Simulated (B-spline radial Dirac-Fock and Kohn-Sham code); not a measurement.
Atomic Th. Method: Dirac partial waves in the static Dirac–Fock field with Furness–McCarthy exchange, no polarisation or absorption (computed with a B-spline radial code).

What should this plot look like? Integrated elastic and transport cross sections for electrons against energy.

The elastic and first transport cross sections are 65.8 and 23.4 bohr² at 50.0 eV, 11.3 and 1.31 bohr² at 2.19 keV and 0.660 and 0.00127 bohr² at 300 keV. Their ratio goes from 2.8 through a lowest value of 2.3 at 98.0 eV and then grows to 520 as the scattering turns forward. The model is rough under about 200 eV.

The computed plot:

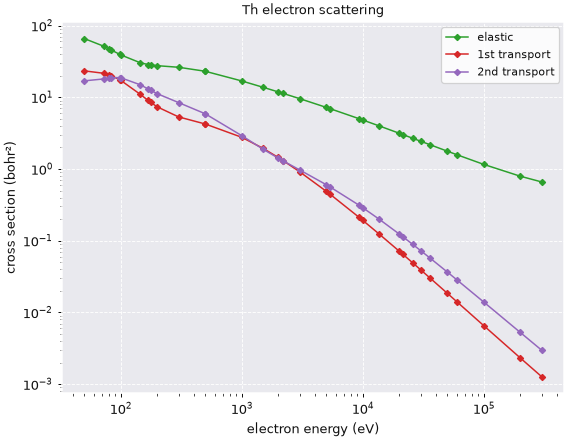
